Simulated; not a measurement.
# Bond angles in 67P₂O₅–33MgO (mol %) glass

A 67P₂O₅–33MgO (mol %) glass at 2.19 g/cm³. 80 atoms were melted at 4000 K with the pair potential of Pedone and co-workers (2006) and cooled to 300 K at 25 K/ps; the structure is a snapshot at 300 K.

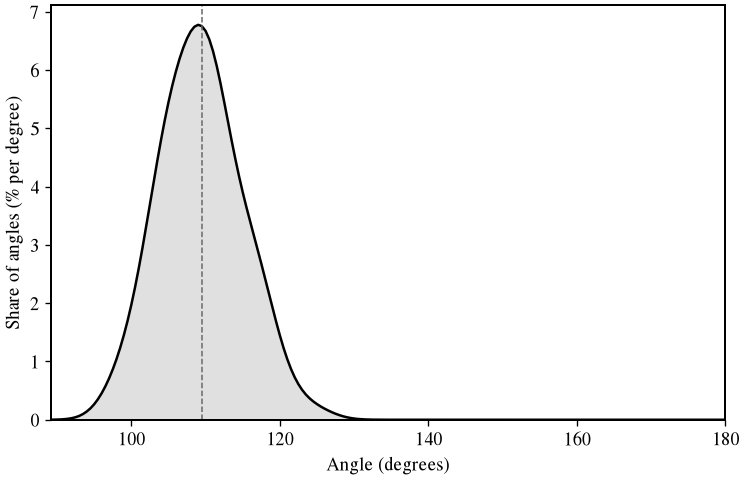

The O–P–O angles average 109.4° with a standard deviation of 5.4°; every P atom has four neighbours, and a regular tetrahedron has 109.5° (dashed). The curve is smoothed by 2.5°.

Values given without a source come from calculations.

The run (SCF and DOS, PBE, MgP4O11, 80 atoms, k-mesh 1×1×1, cutoff 420 eV) took 12 s on 4 threads of Intel Xeon 6975P-C (Granite Rapids), shared host.
